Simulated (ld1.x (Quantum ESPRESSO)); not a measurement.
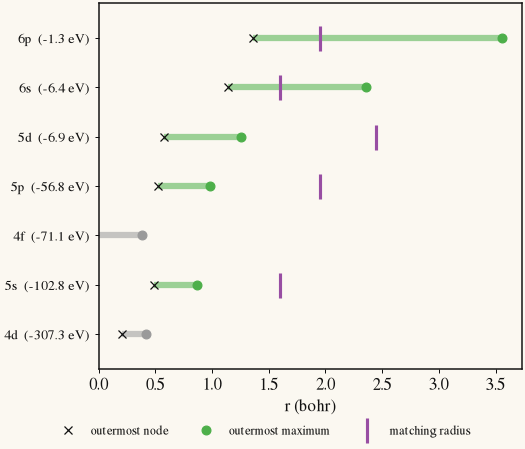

*Outer shells of the all-electron reference atom: each bar runs from the outermost node (or the nucleus) to the outermost maximum of u(r); the tick is the radius chosen for the pseudo-wave. Shells without a tick have no pseudo-wave of their own. Levels, nodes and maxima are from ld1.x, scalar-relativistic.*

- Radii against the shells: 5s: 1.60 bohr, outside the maximum; 5p: 1.95 bohr, outside the maximum; 5d: 2.45 bohr, outside the maximum; 6s: 1.60 bohr, between node and maximum; 6p: 1.95 bohr, between node and maximum. The p channel couldn't be tested for ghost states or cutoffs, since the overlap operator isn't positive definite there.

# Pseudopotential generation: Pt (part 1 of 2)

- system: platinum (Pt, Z = 78), core [Kr] 4d10 4f14, reference valence 5s2 5p6 5d9 6s0.75 6p0.25, valence charge 18.
- method: ultrasoft potential, LDA (PZ), scalar-relativistic, made with ld1.x (Quantum ESPRESSO) 7.5

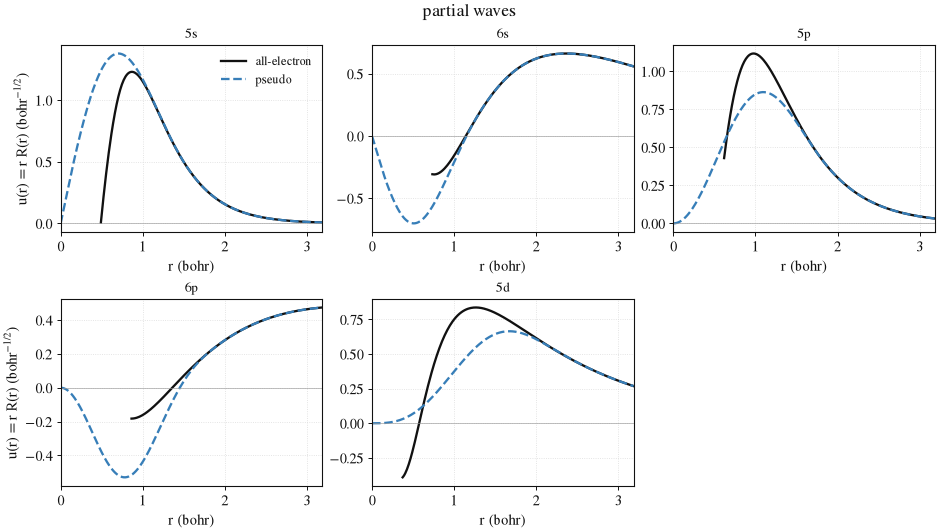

*Partial waves u(r) = r R(r), all-electron (solid) and pseudo (dashed). The innermost oscillations of some all-electron curves aren't drawn. Reference configuration 5s2 5p6 5d9 6s0.75 6p0.25.*

- Matching radii: 5s at 1.60 bohr; 6s at 1.60 bohr; 5p at 1.95 bohr; 6p at 1.95 bohr; 5d at 2.45 bohr. The curves merge smoothly, so the plot gives these only roughly.
- Nodes of the pseudo-waves: 5s has no node; 6s has a node at about 1.2 bohr; 5p has no node; 6p has a node at about 1.5 bohr; 5d has no node. A node in 6s and 6p is allowed, since a lower shell of the same l is also in the valence. The potential isn't sound: its overlap operator has a negative eigenvalue, -0.22.

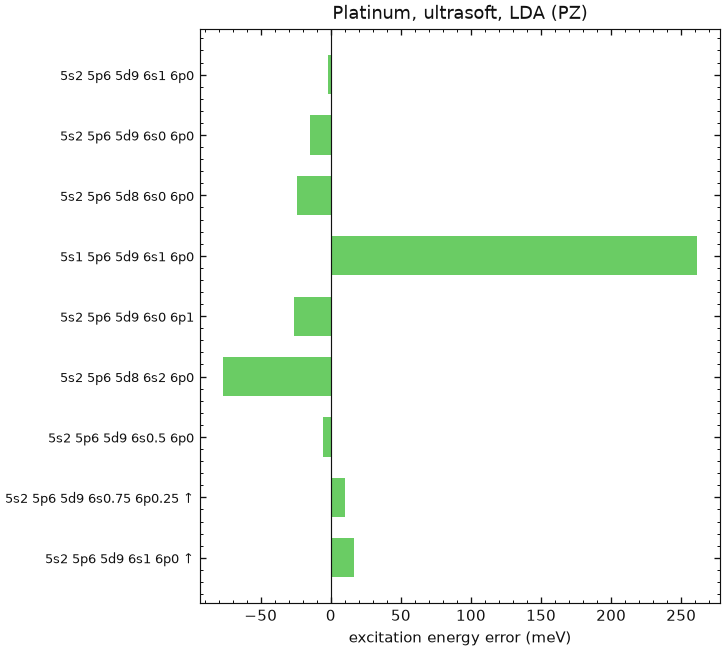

*Errors, all-electron minus pseudo, of the energies of valence configurations relative to the unpolarised reference 5s2 5p6 5d9 6s0.75 6p0.25. An arrow marks spin-polarised runs filled by Hund’s rule.*

- Worst configuration: 5s1 5p6 5d9 6s1 6p0 (charge +1): the error is +261 meV on an all-electron energy of +107.65 eV relative to the reference, or 0.24 %.
- Errors in meV: 5s2 5p6 5d9 6s1 6p0: -1.8; 5s2 5p6 5d9 6s0 6p0: -15; 5s2 5p6 5d8 6s0 6p0: -24; 5s1 5p6 5d9 6s1 6p0: +261; 5s2 5p6 5d9 6s0 6p1: -26; 5s2 5p6 5d8 6s2 6p0: -77; 5s2 5p6 5d9 6s0.5 6p0: -5.7; 5s2 5p6 5d9 6s0.75 6p0.25 ↑: +10; 5s2 5p6 5d9 6s1 6p0 ↑: +16.
- Configurations within 10 meV and within 50 meV: 2 and 7 of 9.

These pictures come from the run below.

### The input
```
 &input
   title='Pt', zed=78., rel=1, dft='PZ', iswitch=3,
   config='[Xe] 4f14 5d9 6s0.75 6p0.25',
   nld=3, rlderiv=2.65, eminld=-10.0, emaxld=5.0, deld=0.04
 /
 &inputp
   pseudotype=3, tm=.true., lloc=-1, rcloc=1.36,
   nlcc=.true., rcore=1.20,
   which_augfun='PSQ', rmatch_augfun_nc=.true.,
   file_pseudopw='Pt.UPF', file_wfcaegen='ae.wfc', file_wfcncgen='nc.wfc', file_beta='beta', file_chi='chi', file_wfcusgen='us.wfc'
 /
6
5S  1  0   2.00   0.00  1.20  1.60  0.0
6S  2  0   0.75   0.00  1.20  1.60  0.0
5P  2  1   6.00   0.00  1.45  1.95  0.0
6P  3  1   0.25   0.00  1.45  1.95  0.0
5D  3  2   9.00   0.00  2.25  2.45  0.0
5D  3  2   0.00   1.90  2.25  2.45  0.0
 &test
   configts(1)='5s2 5p6 5d9 6s0.75 6p0.25'
 /
```

### Input of the test run
```
 &input
   title='Pt', zed=78., rel=1, dft='PZ', iswitch=2,
   config='[Xe] 4f14 5d9 6s0.75 6p0.25'
 /
 &test
   file_pseudo='Pt.UPF', nconf=10,
   configts(1)='5s2 5p6 5d9 6s0.75 6p0.25',
   configts(2)='5s2 5p6 5d9 6s1 6p0',
   configts(3)='5s2 5p6 5d9 6s0 6p0',
   configts(4)='5s2 5p6 5d8 6s0 6p0',
   configts(5)='5s1 5p6 5d9 6s1 6p0',
   configts(6)='5s2 5p6 5d9 6s0 6p1',
   configts(7)='5s2 5p6 5d8 6s2 6p0',
   configts(8)='5s2 5p6 5d9 6s0.5 6p0',
   configts(9)='5s2 5p6 5d9 6s0.75 6p0.25', lsdts(9)=1,
   configts(10)='5s2 5p6 5d9 6s1 6p0', lsdts(10)=1
 /
```

Command:
```bash
ld1.x < Pt.in > Pt.out
```

### Log
```
     Program LD1 v.7.5
     --------------------------- All-electron run ----------------------------

     Pt
     scalar relativistic calculation

     atomic number is 78.00
     dft =PZ   lsd =0 sic =0 latt =0  beta=0.20 tr2=1.0E-14
     Exchange-correlation= PZ
                           (   1   1   0   0   0   0   0)
     mesh =1277 r(mesh) =  98.81913 a.u. xmin = -7.00 dx = 0.01250
     1 Ry =  13.60569312 eV, c = 137.03599908

     n l     nl                  e(Ry)          e(Ha)          e(eV)
     1 0     1S 1( 2.00)     -5760.5451     -2880.2726    -78376.2092
     2 0     2S 1( 2.00)     -1012.1009      -506.0504    -13770.3338
     2 1     2P 1( 6.00)      -877.3974      -438.6987    -11937.5997
     3 0     3S 1( 2.00)      -237.7403      -118.8701     -3234.6211
     3 1     3P 1( 6.00)      -198.5229       -99.2615     -2701.0419
     4 0     4S 1( 2.00)       -51.0704       -25.5352      -694.8485
     4 1     4P 1( 6.00)       -38.2064       -19.1032      -519.8249
     3 2     3D 1(10.00)      -155.9467       -77.9734     -2121.7630
     5 0     5S 1( 2.00)        -7.5520        -3.7760      -102.7497
     5 1     5P 1( 6.00)        -4.1775        -2.0887       -56.8375
     4 2     4D 1(10.00)       -22.5883       -11.2942      -307.3300
     4 3     4F 1(14.00)        -5.2224        -2.6112       -71.0539
     5 2     5D 1( 9.00)        -0.5074        -0.2537        -6.9040
     6 0     6S 1( 0.75)        -0.4688        -0.2344        -6.3788
     6 1     6P 1( 0.25)        -0.0958        -0.0479        -1.3037

     final scf error:  6.3E-15 reached in  40 iterations

     Etot =  -36806.393987 Ry,  -18403.196994 Ha, -500776.501557 eV

     Ekin =   41049.421793 Ry,   20524.710896 Ha,  558505.835787 eV
     Encl =  -91488.434717 Ry,  -45744.217359 Ha,-1244763.567063 eV
     Eh   =   14320.433721 Ry,    7160.216860 Ha,  194839.426591 eV
     Exc  =    -687.814784 Ry,    -343.907392 Ha,   -9358.196872 eV

     normalization and overlap integrals

     s(1S/1S) =  1.000000  <r> =   0.0172  <r2> =    0.0004  r(max) =   0.0106
     s(2S/2S) =  1.000000  <r> =   0.0724  <r2> =    0.0062  r(max) =   0.0612
     s(2P/2P) =  1.000000  <r> =   0.0652  <r2> =    0.0052  r(max) =   0.0507
     s(3S/3S) =  1.000000  <r> =   0.1872  <r2> =    0.0401  r(max) =   0.1726
     s(3P/3P) =  1.000000  <r> =   0.1883  <r2> =    0.0411  r(max) =   0.1726
     s(4S/4S) =  1.000000  <r> =   0.4153  <r2> =    0.1947  r(max) =   0.3890
     s(4P/4P) =  1.000000  <r> =   0.4422  <r2> =    0.2223  r(max) =   0.4089
     s(3D/3D) =  1.000000  <r> =   0.1705  <r2> =    0.0340  r(max) =   0.1396
     s(5S/5S) =  1.000000  <r> =   0.9513  <r2> =    1.0162  r(max) =   0.8657
     s(5P/5P) =  1.000000  <r> =   1.1036  <r2> =    1.3803  r(max) =   0.9810
     s(4D/4D) =  1.000000  <r> =   0.4685  <r2> =    0.2538  r(max) =   0.4193
     s(4F/4F) =  1.000000  <r> =   0.5162  <r2> =    0.3247  r(max) =   0.3842
     s(5D/5D) =  1.000000  <r> =   1.6934  <r2> =    3.4851  r(max) =   1.2596
     s(6S/6S) =  1.000000  <r> =   2.8858  <r2> =    9.5816  r(max) =   2.3532
     s(6P/6P) =  1.000000  <r> =   4.7799  <r2> =   27.5033  r(max) =   3.5548

     ------------------------ End of All-electron run ------------------------

     --------------------- Generating US pseudopotential ---------------------

      Generating local potential from pseudized AE potential:
      Matching radius rcloc =   1.3600

      Local pseudo, rcloc= 1.375 Estimated cut-off energy=    13.43 Ry

      Computing core charge for nlcc:

       r > 1.21 : true rho core
       r < 1.21 : rho core = a sin(br)/r    a=   2.74  b=   2.29

      Integrated core pseudo-charge :   1.77
      Wfc-us  5S rcutus= 1.597  Estimated cut-off energy=    22.05 Ry
      Wfc-us  6S rcutus= 1.597  Estimated cut-off energy=    44.48 Ry
      Wfc-us  5P rcutus= 1.951  Estimated cut-off energy=    23.02 Ry
      Wfc-us  6P rcutus= 1.951  Estimated cut-off energy=    42.89 Ry
      Wfc-us  5D rcutus= 2.443  Estimated cut-off energy=    19.79 Ry
      Wfc-us  5D rcutus= 2.443  Estimated cut-off energy=    16.84 Ry

     Q pseudized with Bessel functions
     Expected ecutrho=     237.2941 due to l1=  0   l2=  2

     ------------------- End of pseudopotential generation -------------------

     --------------------------- All-electron run ----------------------------

     Pt
     scalar relativistic calculation

     atomic number is 78.00
     dft =PZ   lsd =0 sic =0 latt =0  beta=0.20 tr2=1.0E-14
     Exchange-correlation= PZ
                           (   1   1   0   0   0   0   0)
     mesh =1277 r(mesh) =  98.81913 a.u. xmin = -7.00 dx = 0.01250
     1 Ry =  13.60569312 eV, c = 137.03599908

     n l     nl                  e(Ry)          e(Ha)          e(eV)
     1 0     1S 1( 2.00)     -5760.5451     -2880.2726    -78376.2092
     2 0     2S 1( 2.00)     -1012.1009      -506.0504    -13770.3338
     2 1     2P 1( 6.00)      -877.3974      -438.6987    -11937.5997
     3 0     3S 1( 2.00)      -237.7403      -118.8701     -3234.6211
     3 1     3P 1( 6.00)      -198.5229       -99.2615     -2701.0419
     4 0     4S 1( 2.00)       -51.0704       -25.5352      -694.8485
     4 1     4P 1( 6.00)       -38.2064       -19.1032      -519.8249
     3 2     3D 1(10.00)      -155.9467       -77.9734     -2121.7630
     5 0     5S 1( 2.00)        -7.5520        -3.7760      -102.7497
     5 1     5P 1( 6.00)        -4.1775        -2.0887       -56.8375
     4 2     4D 1(10.00)       -22.5883       -11.2942      -307.3300
     4 3     4F 1(14.00)        -5.2224        -2.6112       -71.0539
     5 2     5D 1( 9.00)        -0.5074        -0.2537        -6.9040
     6 0     6S 1( 0.75)        -0.4688        -0.2344        -6.3788
     6 1     6P 1( 0.25)        -0.0958        -0.0479        -1.3037

     final scf error:  6.3E-15 reached in  40 iterations

     Etot =  -36806.393987 Ry,  -18403.196994 Ha, -500776.501557 eV

     Ekin =   41049.421793 Ry,   20524.710896 Ha,  558505.835787 eV
     Encl =  -91488.434717 Ry,  -45744.217359 Ha,-1244763.567063 eV
     Eh   =   14320.433721 Ry,    7160.216860 Ha,  194839.426591 eV
     Exc  =    -687.814784 Ry,    -343.907392 Ha,   -9358.196872 eV

     normalization and overlap integrals

     s(1S/1S) =  1.000000  <r> =   0.0172  <r2> =    0.0004  r(max) =   0.0106
     s(2S/2S) =  1.000000  <r> =   0.0724  <r2> =    0.0062  r(max) =   0.0612
     s(2P/2P) =  1.000000  <r> =   0.0652  <r2> =    0.0052  r(max) =   0.0507
     s(3S/3S) =  1.000000  <r> =   0.1872  <r2> =    0.0401  r(max) =   0.1726
     s(3P/3P) =  1.000000  <r> =   0.1883  <r2> =    0.0411  r(max) =   0.1726
     s(4S/4S) =  1.000000  <r> =   0.4153  <r2> =    0.1947  r(max) =   0.3890
     s(4P/4P) =  1.000000  <r> =   0.4422  <r2> =    0.2223  r(max) =   0.4089
     s(3D/3D) =  1.000000  <r> =   0.1705  <r2> =    0.0340  r(max) =   0.1396
     s(5S/5S) =  1.000000  <r> =   0.9513  <r2> =    1.0162  r(max) =   0.8657
     s(5P/5P) =  1.000000  <r> =   1.1036  <r2> =    1.3803  r(max) =   0.9810
     s(4D/4D) =  1.000000  <r> =   0.4685  <r2> =    0.2538  r(max) =   0.4193
     s(4F/4F) =  1.000000  <r> =   0.5162  <r2> =    0.3247  r(max) =   0.3842
     s(5D/5D) =  1.000000  <r> =   1.6934  <r2> =    3.4851  r(max) =   1.2596
     s(6S/6S) =  1.000000  <r> =   2.8858  <r2> =    9.5816  r(max) =   2.3532
     s(6P/6P) =  1.000000  <r> =   4.7799  <r2> =   27.5033  r(max) =   3.5548

     ------------------------ End of All-electron run ------------------------

     Computing logarithmic derivative in   2.65000
     Computing logarithmic derivative in   2.65000
     Computing the partial wave expansion
     R is outside the sphere for l=    0 j= 0.00
     R is outside the sphere for l=    0 j= 0.00
     R is outside the sphere for l=    1 j= 0.00
     R is outside the sphere for l=    1 j= 0.00
     R is outside the sphere for l=    2 j= 0.00
     R is outside the sphere for l=    2 j= 0.00

     ---------------------- Testing the pseudopotential ----------------------

     Pt
     scalar relativistic calculation

     atomic number is 78.00   valence charge is 18.00
     dft =PZ   lsd =0 sic =0 latt =0  beta=0.20 tr2=1.0E-14
     mesh =1277 r(mesh) =  98.81913 xmin = -7.00 dx = 0.01250

     n l     nl             e AE (Ry)        e PS (Ry)    De AE-PS (Ry)
     1 0     5S   1( 2.00)       -7.55196       -7.55193       -0.00003
     2 1     5P   1( 6.00)       -4.17748       -4.17746       -0.00002
     3 2     5D   1( 9.00)       -0.50744       -0.50742       -0.00001
     2 0     6S   1( 0.75)       -0.46883       -0.46883       -0.00001
     3 1     6P   1( 0.25)       -0.09582       -0.09582       -0.00000

     eps = 1.2E-15  iter =  6

     Etot =  -36806.393987 Ry,  -18403.196994 Ha, -500776.501557 eV
     Etotps =  -252.362266 Ry,    -126.181133 Ha,   -3433.563546 eV

     Ekin =      47.020371 Ry,      23.510185 Ha,     639.744732 eV
     Encl =    -556.097412 Ry,    -278.048706 Ha,   -7566.090732 eV
     Ehrt =     211.721228 Ry,     105.860614 Ha,    2880.614055 eV
     Ecxc =     -27.486978 Ry,     -13.743489 Ha,    -373.979382 eV
     (Ecc =      -1.720997 Ry,      -0.860499 Ha,     -23.415361 eV)
     Epseu=      72.480525 Ry,      36.240263 Ha,     986.147781 eV

     ---------------------- End of pseudopotential test ----------------------
```

### Output of the test run (extracts)
```
     ---------------------- Testing the pseudopotential ----------------------

     Pt
     scalar relativistic calculation

     atomic number is 78.00   valence charge is 18.00
     dft =PZ   lsd =0 sic =0 latt =0  beta=0.20 tr2=1.0E-14
     mesh =1277 r(mesh) =  98.81913 xmin = -7.00 dx = 0.01250

     n l     nl             e AE (Ry)        e PS (Ry)    De AE-PS (Ry)
     1 0     5S   1( 2.00)       -7.55196       -7.55193       -0.00003
     2 1     5P   1( 6.00)       -4.17748       -4.17746       -0.00002
     3 2     5D   1( 9.00)       -0.50744       -0.50742       -0.00001
     2 0     6S   1( 0.75)       -0.46883       -0.46883       -0.00001
     3 1     6P   1( 0.25)       -0.09582       -0.09582       -0.00000

     eps = 1.3E-15  iter =  6

     Etot =  -36806.393986 Ry,  -18403.196993 Ha, -500776.501537 eV
     Etotps =  -252.362266 Ry,    -126.181133 Ha,   -3433.563546 eV

     Ekin =      47.020371 Ry,      23.510185 Ha,     639.744732 eV
     Encl =    -556.097412 Ry,    -278.048706 Ha,   -7566.090732 eV
     Ehrt =     211.721228 Ry,     105.860614 Ha,    2880.614055 eV
     Ecxc =     -27.486978 Ry,     -13.743489 Ha,    -373.979382 eV
     (Ecc =      -1.720997 Ry,      -0.860499 Ha,     -23.415361 eV)
     Epseu=      72.480525 Ry,      36.240263 Ha,     986.147781 eV

     ---------------------- End of pseudopotential test ----------------------

     ---------------------- Testing the pseudopotential ----------------------

     Pt
     scalar relativistic calculation

     atomic number is 78.00   valence charge is 18.00
     dft =PZ   lsd =0 sic =0 latt =0  beta=0.20 tr2=1.0E-14
     mesh =1277 r(mesh) =  98.81913 xmin = -7.00 dx = 0.01250

     n l     nl             e AE (Ry)        e PS (Ry)    De AE-PS (Ry)
     1 0     5S   1( 2.00)       -7.51187       -7.51264        0.00076
     2 1     5P   1( 6.00)       -4.13701       -4.13826        0.00125
     3 2     5D   1( 9.00)       -0.46871       -0.46868       -0.00003
     2 0     6S   1( 1.00)       -0.43875       -0.43881        0.00006
     3 1     6P   1( 0.00)       -0.07068       -0.07203        0.00136

     eps = 8.6E-15  iter = 12

     Etot =  -36806.486437 Ry,  -18403.243218 Ha, -500777.759391 eV
     Etotps =  -252.454582 Ry,    -126.227291 Ha,   -3434.819572 eV
     dEtot_ae =      -0.092451 Ry
     dEtot_ps =      -0.092316 Ry,   Delta E=      -0.000134 Ry

     Ekin =      46.923424 Ry,      23.461712 Ha,     638.425701 eV
     Encl =    -556.908707 Ry,    -278.454353 Ha,   -7577.128961 eV
     Ehrt =     212.423316 Ry,     106.211658 Ha,    2890.166443 eV
     Ecxc =     -27.523782 Ry,     -13.761891 Ha,    -374.480127 eV
     (Ecc =      -1.720997 Ry,      -0.860499 Ha,     -23.415361 eV)
     Epseu=      72.631167 Ry,      36.315584 Ha,     988.197372 eV

     ---------------------- End of pseudopotential test ----------------------

     ---------------------- Testing the pseudopotential ----------------------

     Pt
     scalar relativistic calculation

     atomic number is 78.00   valence charge is 18.00
     dft =PZ   lsd =0 sic =0 latt =0  beta=0.20 tr2=1.0E-14
     mesh =1277 r(mesh) =  98.81913 xmin = -7.00 dx = 0.01250

     n l     nl             e AE (Ry)        e PS (Ry)    De AE-PS (Ry)
     1 0     5S   1( 2.00)       -8.12161       -8.12030       -0.00131
     2 1     5P   1( 6.00)       -4.74982       -4.75091        0.00109
     3 2     5D   1( 9.00)       -1.07265       -1.06984       -0.00281
     2 0     6S   1( 0.00)       -0.97457       -0.97597        0.00139
     3 1     6P   1( 0.00)       -0.50257       -0.50838        0.00581  !

     eps = 3.7E-15  iter = 15

     Etot =  -36805.784909 Ry,  -18402.892454 Ha, -500768.214620 eV
     Etotps =  -251.752093 Ry,    -125.876046 Ha,   -3425.261714 eV
     dEtot_ae =       0.609077 Ry
     dEtot_ps =       0.610173 Ry,   Delta E=      -0.001096 Ry

     Ekin =      44.013187 Ry,      22.006593 Ha,     598.829909 eV
     Encl =    -546.205067 Ry,    -273.102534 Ha,   -7431.498528 eV
     Ehrt =     201.728813 Ry,     100.864406 Ha,    2744.660320 eV
     Ecxc =     -27.109841 Ry,     -13.554921 Ha,    -368.848180 eV
     (Ecc =      -1.720997 Ry,      -0.860499 Ha,     -23.415361 eV)
     Epseu=      75.820817 Ry,      37.910408 Ha,    1031.594765 eV

     ---------------------- End of pseudopotential test ----------------------
```

(Continued in part 2.) Outcome of the run: generated, but the overlap operator is not positive, so unusable.

Timing: the calculation behind this took 3.9 s on one thread (processor not recorded).
